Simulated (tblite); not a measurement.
Geometry relaxation of C$_{4}$H$_{11}$N$_{2}$PSi (part 1 of 4)

- system: C$_{4}$H$_{11}$N$_{2}$PSi
- method: GFN2-xTB geometry optimisation, gas phase (tblite 0.8.0)

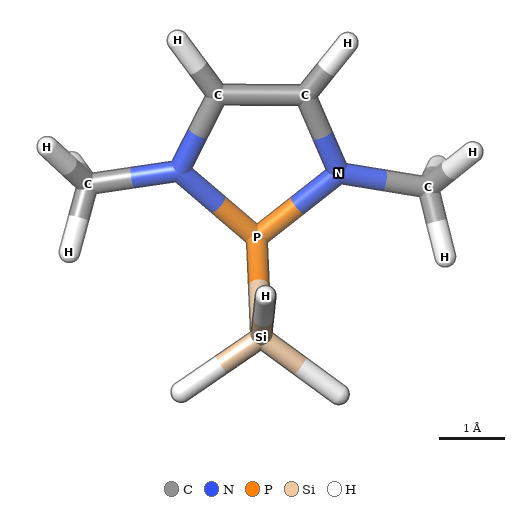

The input geometry (stick view, seen at a tilt). Bond lengths as drawn: C–C 1.35 Å, C–H 1.07 to 1.10 Å, C–N 1.37 to 1.45 Å, H–Si 1.49 to 1.50 Å, N–P 1.66 to 1.67 Å and P–Si 2.28 Å.

Input
```
{"job": {"kind": "relax", "xc": "GFN2-xTB", "basis": "xTB"}, "charge": 0, "multiplicity": 1}
C      2.049700    -1.575100    -0.782100
N      1.181900    -0.550200    -0.231600
C      1.567000     0.442500     0.656600
C      0.638600     1.415800     0.804200
N     -0.512500     1.222500     0.080400
C     -1.558500     2.192700    -0.159900
P     -0.300500    -0.144100    -0.850400
Si    -1.679500    -1.633600     0.179600
H      2.598200    -1.185300    -1.642400
H      2.767800    -1.914400    -0.034900
H      1.471200    -2.454200    -1.106700
H      2.530400     0.406300     1.118300
H      0.732200     2.293000     1.438700
H     -2.502800     1.717400    -0.416700
H     -1.727600     2.805700     0.743200
H     -1.279500     2.873200    -0.959400
H     -3.093100    -1.243500    -0.102100
H     -1.431500    -2.995200    -0.394300
H     -1.461200    -1.664300     1.652100
```

The first line tells a small driver script what to run in tblite; the rest is the geometry in Å.

Hardware: 1 CPU thread, shared host.

Launch command:
```bash
OMP_NUM_THREADS=1 python <driver script> task.json out
```

What the program printed
```
step      E/eV     max force
  0    -660.13780    4.275
  1    -660.38247    1.499
  2    -660.45041    0.673
  3    -660.47784    0.371
  4    -660.48958    0.209
  5    -660.49778    0.217
  6    -660.50557    0.197
  7    -660.51259    0.151
  8    -660.51651    0.122
  9    -660.51928    0.110
 10    -660.52200    0.136
 11    -660.52430    0.112
 12    -660.52590    0.123
 13    -660.52722    0.106
 14    -660.52857    0.089
 15    -660.52979    0.083
 16    -660.53078    0.072
 17    -660.53175    0.075
 18    -660.53310    0.107
 19    -660.53484    0.122
 20    -660.53643    0.089
 21    -660.53746    0.069
 22    -660.53819    0.057
 23    -660.53892    0.073
 24    -660.53961    0.065
 25    -660.54009    0.054
 26    -660.54045    0.057
 27    -660.54094    0.057
 28    -660.54176    0.092
 29    -660.54284    0.102
 30    -660.54382    0.077
 31    -660.54458    0.062
 32    -660.54538    0.073
 33    -660.54660    0.107
 34    -660.54835    0.120
 35    -660.55005    0.099
 36    -660.55121    0.083
 37    -660.55199    0.065
 38    -660.55295    0.102
 39    -660.55457    0.127
 40    -660.55692    0.164
 41    -660.55982    0.201
 42    -660.56321    0.175
 43    -660.56728    0.140
 44    -660.57180    0.221
 45    -660.56236    0.469
 46    -660.57823    0.212
 47    -660.58037    0.138
 48    -660.58347    0.131
 49    -660.58451    0.110
 50    -660.58668    0.090
 51    -660.58759    0.076
 52    -660.58840    0.068
 53    -660.58909    0.066
 54    -660.59020    0.075
 55    -660.59117    0.094
 56    -660.59211    0.085
 57    -660.59319    0.087
 58    -660.59480    0.140
 59    -660.59692    0.142
 60    -660.59742    0.148
 61    -660.59990    0.077
 62    -660.60086    0.079
 63    -660.60243    0.098
 64    -660.60367    0.096
 65    -660.60634    0.101
 66    -660.60813    0.099
 67    -660.60972    0.099
 68    -660.61130    0.121
 69    -660.61324    0.116
 70    -660.61486    0.090
 71    -660.61591    0.076
 72    -660.61669    0.070
 73    -660.61755    0.078
 74    -660.61860    0.071
 75    -660.61943    0.076
 76    -660.61994    0.060
 77    -660.62034    0.038
 78    -660.62066    0.043
 79    -660.62089    0.039
 80    -660.62102    0.027
 81    -660.62111    0.020
 82    -660.62117    0.020
 83    -660.62123    0.016
 84    -660.62129    0.023
 85    -660.62136    0.027
 86    -660.62143    0.021
 87    -660.62148    0.016
 88    -660.62151    0.016
 89    -660.62154    0.012
 90    -660.62156    0.010
```

Trajectory as extended XYZ (Å, eV, eV/Å), 43 of the 91 frames kept, from step=0 to step=90
```
19
Properties=species:S:1:pos:R:3:forces:R:3 step=0 energy=-660.13780
C     2.0497   -1.5751   -0.7821   -0.1580   0.2260   0.0020
N     1.1819   -0.5502   -0.2316    0.9410  -0.5910   0.5280
C     1.5670    0.4425    0.6566   -0.1980   1.3540   0.6460
C     0.6386    1.4158    0.8042    1.7310   0.2870   1.0990
N    -0.5125    1.2225    0.0804   -0.6060   0.3810   0.3590
C    -1.5585    2.1927   -0.1599    0.4100   0.3840   0.5440
P    -0.3005   -0.1441   -0.8504   -2.3820  -1.5910  -3.1740
Si   -1.6795   -1.6336    0.1796   -0.3110  -0.3930   0.3340
H     2.5982   -1.1853   -1.6424    0.1190  -0.0850  -0.1250
H     2.7678   -1.9144   -0.0349   -0.0390   0.1140   0.0900
H     1.4712   -2.4542   -1.1067   -0.0140   0.4010   0.1300
H     2.5304    0.4063    1.1183    0.1200  -0.0300   0.1810
H     0.7322    2.2930    1.4387   -0.0150  -0.3260  -0.1130
H    -2.5028    1.7174   -0.4167    0.1170  -0.2530  -0.0150
H    -1.7276    2.8057    0.7432    0.1280  -0.3050  -0.1930
H    -1.2795    2.8732   -0.9594   -0.0210   0.1970  -0.2980
H    -3.0931   -1.2435   -0.1021    0.4770  -0.1810   0.1220
H    -1.4315   -2.9952   -0.3943   -0.1310   0.5220   0.2600
H    -1.4612   -1.6643    1.6521   -0.1700  -0.1130  -0.3760
19
Properties=species:S:1:pos:R:3:forces:R:3 step=2 energy=-660.45041
C     2.0516   -1.5693   -0.7813    0.0100   0.2660   0.0960
N     1.1878   -0.5546   -0.2159   -0.6200  -0.0430  -0.1030
C     1.5755    0.4603    0.6663   -0.3580   0.4120  -0.1330
C     0.6610    1.4294    0.8237    0.2430  -0.5370  -0.3250
N    -0.5161    1.2185    0.0909   -0.0820  -0.4790  -0.1470
C    -1.5497    2.2041   -0.1502    0.2250  -0.1060  -0.1170
P    -0.3551   -0.1811   -0.9278   -0.0080  -0.0020  -0.2490
Si   -1.6890   -1.6455    0.1890   -0.1310  -0.1360   0.0670
H     2.6023   -1.1883   -1.6466    0.0920  -0.0400  -0.0660
H     2.7667   -1.9110   -0.0328    0.0260   0.0760   0.0700
H     1.4696   -2.4417   -1.1027   -0.0660   0.2670   0.0890
H     2.5340    0.4058    1.1245    0.2880  -0.0410   0.2210
H     0.7332    2.2896    1.4407    0.0380   0.3130   0.3160
H    -2.4956    1.7112   -0.4158    0.3130  -0.0420   0.0730
H    -1.7242    2.7993    0.7415    0.0700   0.0230   0.1840
H    -1.2807    2.8794   -0.9676   -0.0170   0.0990  -0.0740
H    -3.0792   -1.2492   -0.0981    0.1360  -0.1120   0.0770
H    -1.4358   -2.9799   -0.3863   -0.0860   0.1470   0.1300
H    -1.4663   -1.6678    1.6410   -0.0740  -0.0650  -0.1100
19
Properties=species:S:1:pos:R:3:forces:R:3 step=4 energy=-660.48958
C     2.0516   -1.5572   -0.7775   -0.0760   0.1290   0.0200
N     1.1656   -0.5563   -0.2155   -0.0600  -0.0030   0.0140
C     1.5768    0.4672    0.6609   -0.0550  -0.0400  -0.1980
C     0.6635    1.4270    0.8189   -0.0990  -0.0240  -0.1430
N    -0.5192    1.1990    0.0877   -0.0020  -0.0590  -0.0280
C    -1.5383    2.2027   -0.1518    0.1280  -0.0560   0.0010
P    -0.3663   -0.1887   -0.9523    0.1040   0.0760   0.1400
Si   -1.6953   -1.6522    0.1927    0.0390   0.0720  -0.0730
H     2.6068   -1.1902   -1.6496    0.0250   0.0320   0.0420
H     2.7671   -1.9063   -0.0293   -0.0530   0.1580   0.0450
H     1.4667   -2.4277   -1.0980   -0.0340   0.1920   0.0610
H     2.5414    0.4042    1.1324   -0.0840  -0.0560  -0.0200
H     0.7343    2.2959    1.4498   -0.0560  -0.0930  -0.0340
H    -2.4813    1.7080   -0.4128    0.1860  -0.0360   0.0270
H    -1.7196    2.7977    0.7475    0.1600  -0.1020  -0.0030
H    -1.2813    2.8844   -0.9719    0.0460   0.0060   0.0270
H    -3.0720   -1.2550   -0.0942   -0.0880  -0.0580   0.0410
H    -1.4401   -2.9721   -0.3796   -0.0500  -0.0910   0.0400
H    -1.4703   -1.6712    1.6351   -0.0300  -0.0460   0.0410
19
Properties=species:S:1:pos:R:3:forces:R:3 step=6 energy=-660.50557
C     2.0473   -1.5436   -0.7745    0.0620  -0.0370  -0.0300
N     1.1536   -0.5583   -0.2150    0.1660   0.0630   0.0860
C     1.5760    0.4684    0.6474   -0.0530   0.1060   0.0170
C     0.6595    1.4262    0.8093    0.1090  -0.0600  -0.0170
N    -0.5216    1.1883    0.0843    0.1000   0.1320   0.0830
C    -1.5250    2.1985   -0.1526   -0.0260   0.0660   0.0020
P    -0.3652   -0.1876   -0.9543   -0.0930  -0.0670  -0.0650
Si   -1.6952   -1.6503    0.1896    0.0240   0.0230  -0.0170
H     2.6101   -1.1882   -1.6477   -0.0130   0.0980   0.0580
H     2.7632   -1.8929   -0.0248   -0.0830   0.1650   0.0360
H     1.4625   -2.4095   -1.0922   -0.0640   0.0240  -0.0030
H     2.5367    0.3997    1.1331   -0.1600  -0.0500  -0.1010
H     0.7305    2.2905    1.4499   -0.0790  -0.1270  -0.1020
H    -2.4634    1.7038   -0.4100    0.0020  -0.0550  -0.0260
H    -1.7062    2.7900    0.7500    0.1680  -0.1000  -0.0170
H    -1.2778    2.8867   -0.9716    0.0980  -0.0240   0.0400
H    -3.0753   -1.2614   -0.0897   -0.0920  -0.0420   0.0300
H    -1.4455   -2.9753   -0.3739   -0.0410  -0.0820   0.0290
H    -1.4741   -1.6758    1.6351   -0.0250  -0.0300  -0.0030
19
Properties=species:S:1:pos:R:3:forces:R:3 step=9 energy=-660.51928
C     2.0470   -1.5325   -0.7738   -0.0080  -0.0190  -0.0090
N     1.1508   -0.5554   -0.2129   -0.0290   0.0270  -0.1010
C     1.5751    0.4741    0.6358    0.0210  -0.0430   0.0330
C     0.6614    1.4254    0.7994   -0.0120   0.0390   0.0160
N    -0.5173    1.1855    0.0824    0.0110  -0.0130  -0.0970
C    -1.5136    2.1976   -0.1543   -0.0230  -0.0170  -0.0100
P    -0.3693   -0.1907   -0.9597    0.0030  -0.0070   0.0060
Si   -1.6962   -1.6496    0.1861   -0.0730  -0.0720   0.0200
H     2.6129   -1.1748   -1.6417    0.0000   0.0930   0.0030
H     2.7543   -1.8655   -0.0143    0.0200   0.0270   0.0570
H     1.4527   -2.3914   -1.0878    0.0170  -0.0650  -0.0380
H     2.5229    0.3905    1.1268    0.1040  -0.0230   0.0190
H     0.7198    2.2783    1.4438   -0.0250   0.0970   0.0450
H    -2.4472    1.6951   -0.4102   -0.0670   0.0240  -0.0320
H    -1.6777    2.7760    0.7546    0.0470   0.0220   0.0520
H    -1.2634    2.8876   -0.9687    0.0800   0.0020   0.0020
H    -3.0859   -1.2728   -0.0817   -0.0190  -0.0390   0.0250
H    -1.4554   -2.9850   -0.3647   -0.0350  -0.0230   0.0270
H    -1.4805   -1.6832    1.6335   -0.0120  -0.0090  -0.0200
19
Properties=species:S:1:pos:R:3:forces:R:3 step=11 energy=-660.52430
C     2.0474   -1.5316   -0.7750   -0.0320   0.0550   0.0180
N     1.1510   -0.5507   -0.2194   -0.0710   0.0200  -0.0750
C     1.5756    0.4741    0.6358    0.0090  -0.0590   0.0030
C     0.6632    1.4273    0.7976   -0.0590   0.0170   0.0010
N    -0.5128    1.1864    0.0749   -0.0060  -0.0510  -0.0850
C    -1.5127    2.1973   -0.1556    0.0510  -0.0300   0.0010
P    -0.3723   -0.1937   -0.9621    0.0280   0.0120   0.0470
Si   -1.7025   -1.6554    0.1864   -0.0420  -0.0320  -0.0070
H     2.6135   -1.1605   -1.6384    0.0000  -0.0040   0.0130
H     2.7516   -1.8516   -0.0055    0.0050  -0.0250  -0.0160
H     1.4503   -2.3914   -1.0900    0.1110   0.0010  -0.0150
H     2.5246    0.3847    1.1243    0.0840  -0.0080   0.0210
H     0.7126    2.2805    1.4436   -0.0030   0.0660   0.0280
H    -2.4484    1.6938   -0.4136    0.0170   0.1030   0.0050
H    -1.6615    2.7716    0.7600   -0.0220   0.0110  -0.0090
H    -1.2500    2.8876   -0.9667   -0.0040   0.0030   0.0160
H    -3.0930   -1.2806   -0.0764   -0.0280  -0.0340   0.0170
H    -1.4624   -2.9919   -0.3589   -0.0310  -0.0380   0.0130
H    -1.4841   -1.6868    1.6314   -0.0070  -0.0090   0.0240
19
Properties=species:S:1:pos:R:3:forces:R:3 step=13 energy=-660.52722
C     2.0467   -1.5282   -0.7748    0.0140   0.0410   0.0080
N     1.1485   -0.5461   -0.2266    0.0200   0.0210   0.0280
C     1.5756    0.4723    0.6371   -0.0220   0.0140   0.0210
C     0.6626    1.4283    0.7971    0.0030  -0.0340   0.0170
N    -0.5096    1.1851    0.0666    0.0210   0.0140   0.0200
C    -1.5095    2.1963   -0.1562    0.0440   0.0210   0.0040
P    -0.3742   -0.1960   -0.9626   -0.0280  -0.0220  -0.0080
Si   -1.7088   -1.6610    0.1866    0.0010  -0.0030   0.0030
H     2.6138   -1.1522   -1.6355    0.0130  -0.0350   0.0090
H     2.7499   -1.8446   -0.0015   -0.0160  -0.0190  -0.0430
H     1.4559   -2.3917   -1.0924    0.1040   0.0180  -0.0080
H     2.5295    0.3807    1.1233   -0.0390   0.0000  -0.0320
H     0.7079    2.2850    1.4444   -0.0060  -0.0360  -0.0440
H    -2.4485    1.6996   -0.4155    0.0300   0.0950   0.0120
H    -1.6530    2.7694    0.7624   -0.0290  -0.0100  -0.0370
H    -1.2421    2.8879   -0.9645   -0.0280   0.0180   0.0090
H    -3.0992   -1.2875   -0.0721   -0.0420  -0.0280   0.0110
H    -1.4687   -2.9985   -0.3546   -0.0290  -0.0430   0.0060
H    -1.4867   -1.6897    1.6313   -0.0100  -0.0110   0.0250
19
Properties=species:S:1:pos:R:3:forces:R:3 step=15 energy=-660.52979
C     2.0470   -1.5218   -0.7741    0.0600  -0.0150  -0.0190
N     1.1468   -0.5410   -0.2315    0.0520  -0.0240   0.0550
C     1.5744    0.4708    0.6394   -0.0240   0.0300   0.0070
C     0.6613    1.4272    0.7980    0.0230  -0.0390   0.0160
N    -0.5059    1.1842    0.0601   -0.0050   0.0410   0.0590
C    -1.5032    2.1969   -0.1566   -0.0080   0.0640  -0.0050
P    -0.3773   -0.1992   -0.9629   -0.0340  -0.0230  -0.0210
Si   -1.7146   -1.6665    0.1872    0.0060  -0.0070   0.0230
H     2.6156   -1.1474   -1.6327    0.0460  -0.0020  -0.0200
H     2.7479   -1.8403   -0.0009    0.0150   0.0000  -0.0030
H     1.4689   -2.3907   -1.0953    0.0220   0.0000  -0.0140
H     2.5316    0.3773    1.1204   -0.0760   0.0050  -0.0340
H     0.7034    2.2870    1.4422   -0.0050  -0.0580  -0.0480
H    -2.4464    1.7120   -0.4163   -0.0030   0.0240  -0.0050
H    -1.6481    2.7673    0.7622   -0.0050   0.0110   0.0020
H    -1.2372    2.8900   -0.9622    0.0010   0.0520  -0.0190
H    -3.1076   -1.2960   -0.0674   -0.0200  -0.0280   0.0110
H    -1.4766   -3.0074   -0.3502   -0.0280  -0.0170   0.0110
H    -1.4899   -1.6931    1.6330   -0.0150  -0.0130   0.0030
19
Properties=species:S:1:pos:R:3:forces:R:3 step=17 energy=-660.53175
C     2.0508   -1.5175   -0.7747    0.0470  -0.0330  -0.0240
N     1.1475   -0.5394   -0.2328   -0.0140  -0.0730  -0.0060
C     1.5724    0.4700    0.6407   -0.0050  -0.0270  -0.0380
C     0.6601    1.4246    0.7992   -0.0320  -0.0020  -0.0150
N    -0.5043    1.1852    0.0578   -0.0630  -0.0040   0.0050
C    -1.4985    2.2012   -0.1574   -0.0310   0.0460  -0.0120
P    -0.3806   -0.2024   -0.9629    0.0110   0.0060   0.0250
Si   -1.7190   -1.6714    0.1889   -0.0110  -0.0140   0.0160
H     2.6205   -1.1436   -1.6319    0.0610   0.0240  -0.0270
H     2.7479   -1.8369   -0.0003    0.0580   0.0040   0.0280
H     1.4806   -2.3896   -1.0985   -0.0250  -0.0080  -0.0190
H     2.5291    0.3748    1.1165   -0.0010   0.0070   0.0200
H     0.6997    2.2853    1.4379    0.0110   0.0060   0.0180
H    -2.4445    1.7236   -0.4172   -0.0150  -0.0140  -0.0190
H    -1.6444    2.7668    0.7626    0.0080   0.0490   0.0340
H    -1.2332    2.8955   -0.9617    0.0240   0.0600  -0.0190
H    -3.1155   -1.3048   -0.0628    0.0140  -0.0280   0.0130
H    -1.4849   -3.0157   -0.3458   -0.0240   0.0110   0.0170
H    -1.4935   -1.6967    1.6348   -0.0150  -0.0130   0.0020
```

The GFN2-xTB geometry optimisation behind this (19 atoms in its input) took 0.63 s (wall time) on one thread of Arm Neoverse V2, with a peak memory of 0.18 GiB. The machine was shared with other jobs.
